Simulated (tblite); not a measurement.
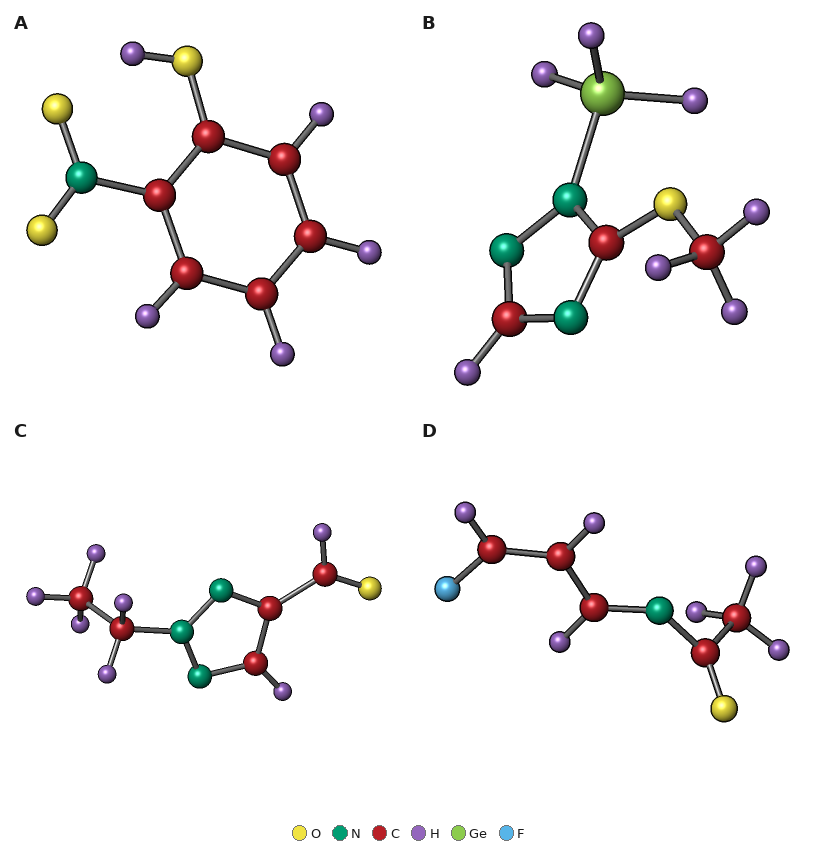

The picture comes from a calculation with tblite.

```xyz
15
charge 0, multiplicity 1
O     2.8822    0.3856   -0.2966
N     2.0935   -0.5595   -0.2941
O     2.4400   -1.7101   -0.4404
C     0.7132   -0.2757   -0.1097
C    -0.1830   -1.3509   -0.1090
C    -1.5277   -1.1383    0.0658
C    -1.9987    0.1622    0.2431
C    -1.1315    1.2291    0.2440
C     0.2466    1.0438    0.0687
O     1.0273    2.1187    0.0815
H     0.2192   -2.3427   -0.2493
H    -2.2137   -1.9697    0.0660
H    -3.0552    0.3351    0.3808
H    -1.4811    2.2399    0.3794
H     1.9647    1.8407   -0.0520
```

**Which panel shows the molecule in this file?**

A. The file holds C6H5NO3, `O=[N+]([O-])c1ccccc1O`.

Cost: 4 timed runs behind this (inputs of 14 to 16 atoms) took 0.35 to 0.49 s of wall time each, on one thread of Arm Neoverse V1. The hosts were shared with other jobs, which can slow a run.
